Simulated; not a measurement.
# AlNH₄ (triplet): inputs that go wrong at distance Al1–H4 along a hydrogen transfer = 1.684 Å

1 input is run for AlNH₄ (triplet) as typed; the log has to tell whether the result can be used and what must change.

Method: the settings change from run to run; program: unnamed code, Gaussian basis.

7 further runs of the same task are left out: 6 that didn't finish, 1 set aside as unsound or not needed.

**1. The geometry**

The geometry derives from fragments relaxed apart (PBE0/def2-TZVP) and kept rigid, so it is no stationary point. A hydrogen atom is moved between rigid fragments.

6 atoms, charge 0, spin multiplicity 3.

Atoms are counted from 1 here; the program's logs count them from 0.

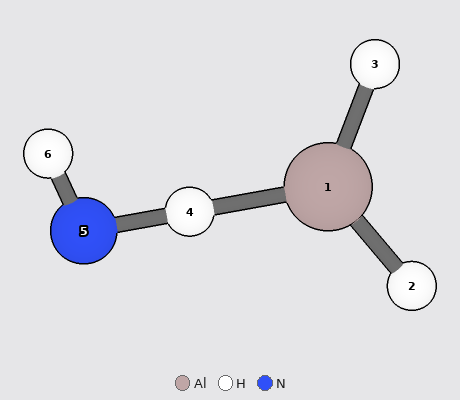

The geometry (aluminium light grey, hydrogen white, nitrogen blue); atoms are numbered from 1 in the order of the file.

**2. Input 1**

in.yaml reads:

```yaml
crystal:
  periodic: [false, false, false]
  atoms:
    - {symbol: Al, position_ang: [-0.998748, 0.022483, 0.000000]}
    - {symbol: H, position_ang: [-1.791671, 1.395868, 0.000000]}
    - {symbol: H, position_ang: [-1.791672, -1.350901, 0.000000]}
    - {symbol: H, position_ang: [0.685252, 0.022483, 0.000000]}
    - {symbol: N, position_ang: [1.971252, 0.022483, 0.000000]}
    - {symbol: H, position_ang: [2.240334, -0.981743, 0.000000]}
basis:
  gaussian: {orbitals: STO-3G}
magnetization: {spin_polarized: false, initial_magnetization: 2}
hamiltonian: {xc: pbe}
correlation: {active_space: {window: {electrons: 4, orbitals: 4}}}
```

Launch:

```
$ dft run in.yaml --threads 1 --pin off --events-out ev --progress --plain --max-ram 2393MiB
```

The program printed:

```text
Error: invalid value for `correlation.active_space`: it starts from restricted Hartree–Fock orbitals; set hamiltonian.xc: hf without magnetization.spin_polarized
```

Wall time 0.03 s (1 thread of Arm Neoverse V2, shared host).

**Diagnosis.** The run was refused. An active space is asked on a functional's orbitals. Fix: start from Hartree-Fock.

**3. Summary**

```
input               level    ended                                                cause    time
    1  CASSCF(4,4)/STO-3G  refused  an active space is asked on a functional's orbitals  0.03 s
```

1 refused.
